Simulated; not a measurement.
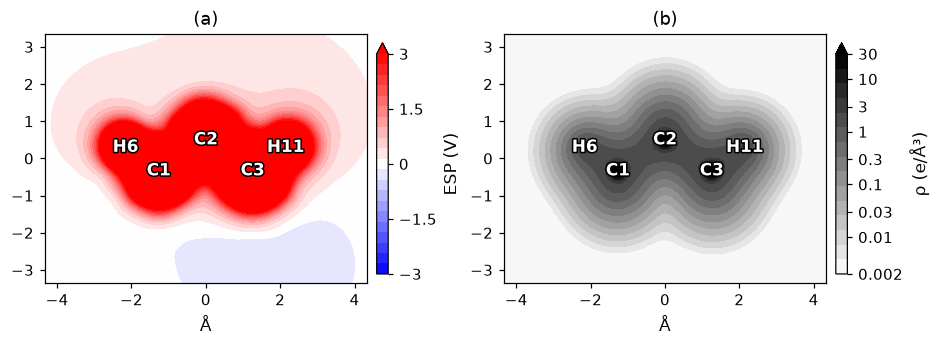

Figure. C₃H₇F (SMILES CCCF). (a) molecular electrostatic potential; (b) electron density on the plane of atoms C2, C1 and H6.

Geometry: PBE0-D4/def2-TZVP.

Theory: RKS PBE0-D4/def2-TZVPP.

```yaml
atoms:
  - { symbol: C, position_ang: [-0.2832, 1.2403, -0.1518] }
  - { symbol: C, position_ang: [0.4777, -0.0502, -0.4013] }
  - { symbol: C, position_ang: [0.0140, -1.1893, 0.4696] }
  - { symbol: F, position_ang: [-1.3134, -1.4918, 0.2032] }
  - { symbol: H, position_ang: [-1.3506, 1.1031, -0.3334] }
  - { symbol: H, position_ang: [0.0698, 2.0396, -0.8064] }
  - { symbol: H, position_ang: [-0.1604, 1.5761, 0.8818] }
  - { symbol: H, position_ang: [0.3844, -0.3516, -1.4495] }
  - { symbol: H, position_ang: [1.5475, 0.0936, -0.2116] }
  - { symbol: H, position_ang: [0.0811, -0.9306, 1.5322] }
  - { symbol: H, position_ang: [0.5986, -2.0961, 0.2876] }
```

Describe what can be read from this map.

Atoms in the plane: C and H. C–C (1.51 Å): the density is about 1.8 e/Å³ at the midpoint. C–H (1.09 Å): ρ at the midpoint is about 2 e/Å³. Outside the dense part of the molecule the potential is most negative (−0.4 V) near F4, which lies off the plane.

The PBE0-D4/def2-TZVPP single point behind this (11 atoms in its input) took 1.7 s of wall time on 4 threads of Intel Xeon Platinum 8175M. The command was `dft run in.yaml --threads 4 --pin off --events-out ev --progress --plain --max-ram 10444MiB`. The host was shared, and the program was a development build.
